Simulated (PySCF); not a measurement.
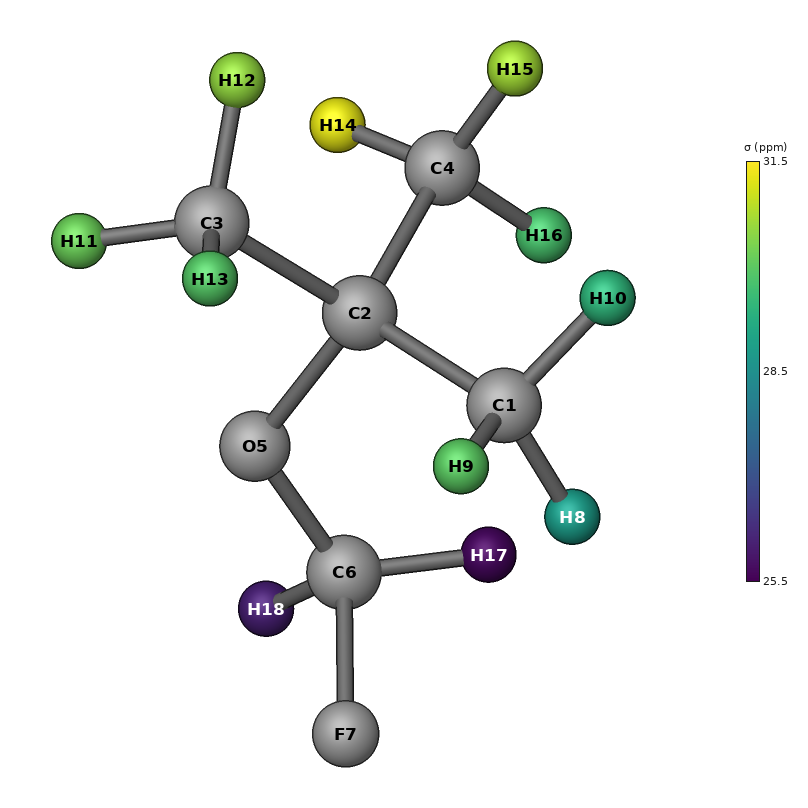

Atoms are coloured by their isotropic NMR shieldings (H only, the others grey). Geometry: a frame of a GFN2-xTB molecular-dynamics simulation, not a minimum. Level of theory: GIAO PBE0/pcSseg-1 NMR shielding, non-relativistic, gas phase (PySCF 2.14.0).

Q: Which H atom is the most shielded (lowest chemical shift)?

A: H14 (31.24 ppm).

Q: Which H atom is the least shielded (highest chemical shift)?

A: H17 (25.65 ppm).

Q: How wide is the range of H shifts?

A: 5.59 ppm.

Give the isotropic NMR shieldings of the H atoms atom by atom.

```csv
atom,σ (ppm)
H8,28.82
H9,29.99
H10,29.42
H11,30.15
H12,30.52
H13,29.92
H14,31.24
H15,30.67
H16,29.77
H17,25.65
H18,26.04
```

Timing: the PBE0/pcSseg-1 NMR shielding run behind this (18 atoms in its input) took 59 s on one thread (processor not recorded).
